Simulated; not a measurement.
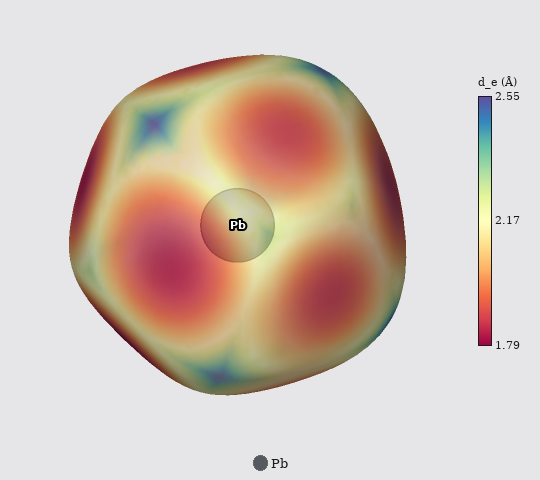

Hirshfeld surface computed for one Pb atom in Pb in space group P6_3/mmc, coloured by d_e.

The surface is where the fragment's share of the procrystal density (the sum of the densities of spherically averaged neutral Hartree-Fock atoms) equals one half. d_i and d_e are the distances from the surface to the nearest nucleus inside and outside. From Rb on the atoms have core potentials, so only their outer electrons count.

The cell is taken from coordinates from a relaxation at fixed volume with the program, DFT HSE06, scalar-relativistic, plane waves, PAW; the starting structure was generated, so it need not be a known form of this composition.

```cif
data_structure
_symmetry_space_group_name_H-M 'P6_3/mmc'
_symmetry_Int_Tables_number 194
_cell_length_a 3.5960
_cell_length_b 3.5960
_cell_length_c 5.5961
_cell_angle_alpha 90.000
_cell_angle_beta 90.000
_cell_angle_gamma 120.000
_cell_volume 62.67
loop_
_atom_site_label
_atom_site_type_symbol
_atom_site_symmetry_multiplicity
_atom_site_Wyckoff_symbol
_atom_site_fract_x
_atom_site_fract_y
_atom_site_fract_z
_atom_site_occupancy
Pb1 Pb 2 d 0.33333 0.66667 0.75000 1
```

What is the shortest distance from the fragment to an atom outside it?

Pb–Pb, 3.48 Å.

How is the surface shared among contacts (nearest atom inside ··· nearest atom outside)?

Pb···Pb 100 %. The surface faces 12 neighbours with more than 2 % of its area each: 12 Pb.

Give the size and shape of the surface.

It encloses about 24.1 Å³, has an area of about 41 Å² and a globularity of 0.99 (1 for a sphere).

Run time: the HSE06 fixed-volume relaxation behind this (2 atoms in its input) took 76 s of wall time on 4 threads (processor not recorded). The program was a development build.
